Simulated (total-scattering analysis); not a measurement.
# G(r) of fluorite-type CaF₂

96 atoms of fluorite-type CaF₂ at 1550 K were simulated by ab initio molecular dynamics, DFT, PBEsol, plane waves, PAW, Langevin thermostat, no spin, fixed volume, run in the unnamed code. The density is 3.02 g/cm³, the mean pressure 3.8 GPa. All curves are averages over 4.5 ps.

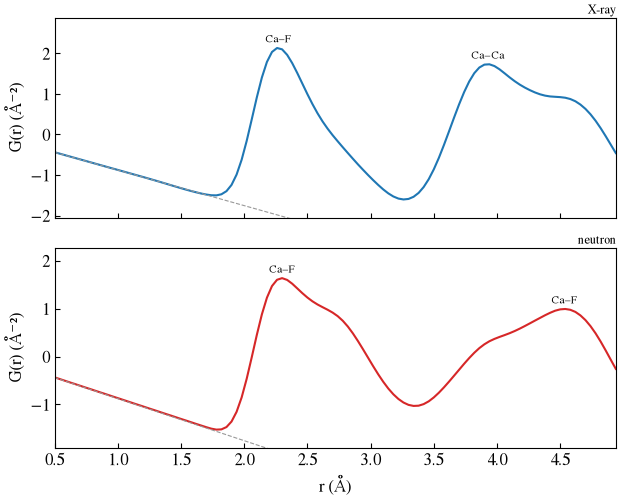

In the X-ray curve the peak at 2.27 Å comes mainly from Ca–F pairs and that at 3.93 Å from Ca–Ca pairs. In the neutron curve the peak at 2.30 Å comes mainly from Ca–F pairs and that at 4.53 Å from Ca–F pairs. X-rays bring out Ca–Ca (28 % of their weight at Q = 0, 9 % for neutrons), neutrons F–F (50 % against 22 %). F atoms leave their sites and diffuse through the crystal in this run. The dashed line is −4πρ₀r, with 0.0698 atoms per Å³; G(r) runs along it at small r, where there are no pairs. The curves include the broadening of a measurement up to Q = 25 Å⁻¹ with a Lorch window.

The run (unnamed code, dynamics of 3000 steps, PBEsol, CaF2, 96 atoms, k-mesh 1×1×1, cutoff 420 eV) took 16 min on 1 × NVIDIA GB200 (shared by up to 2 runs) with 16 threads of Arm Neoverse V2, shared host.
